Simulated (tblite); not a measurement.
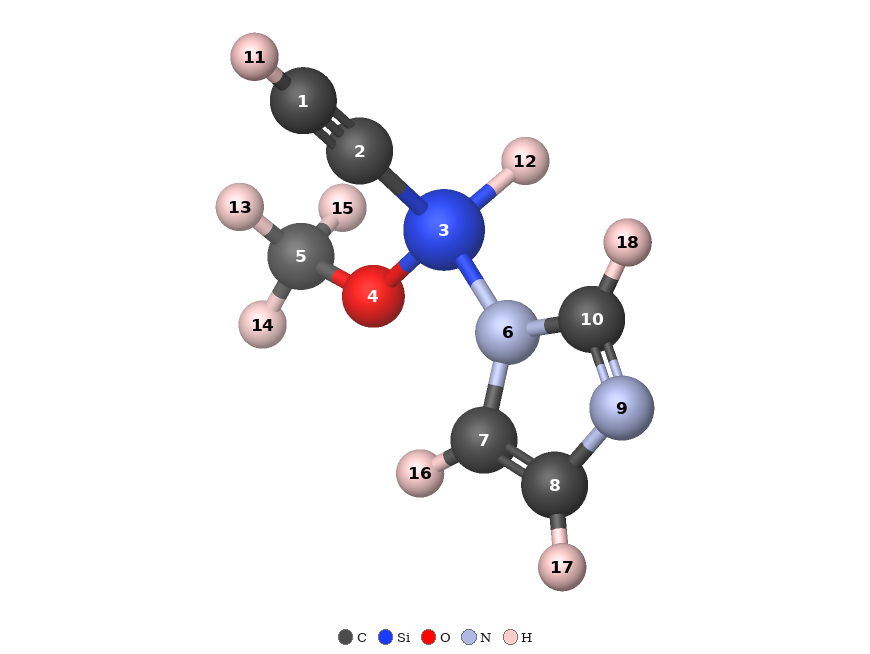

Numbered structure. Computed geometry: GFN2-xTB optimisation. A GFN2-xTB frequency run at this geometry shows a minimum.

Estimate the angles C2–C1–H11, C2–Si3–O4, C2–Si3–N6, Si3–O4–C5, O4–Si3–H12, O4–C5–H15, N6–Si3–H12, N6–C7–H16, C7–N6–C10, C7–C8–H17, C8–C7–H16, N9–C10–H18.

```csv
angle,degrees
C2–C1–H11,179.6
C2–Si3–O4,112.3
C2–Si3–N6,109.0
Si3–O4–C5,128.2
O4–Si3–H12,113.5
O4–C5–H15,110.6
N6–Si3–H12,109.2
N6–C7–H16,121.1
C7–N6–C10,104.9
C7–C8–H17,129.4
C8–C7–H16,132.1
N9–C10–H18,125.0
```

The GFN2-xTB harmonic vibrations run behind this (18 atoms in its input) took 1.2 s on one thread of Intel Xeon at 2.7 GHz, with a peak memory of 0.18 GiB. The host was shared, so the time is rough.
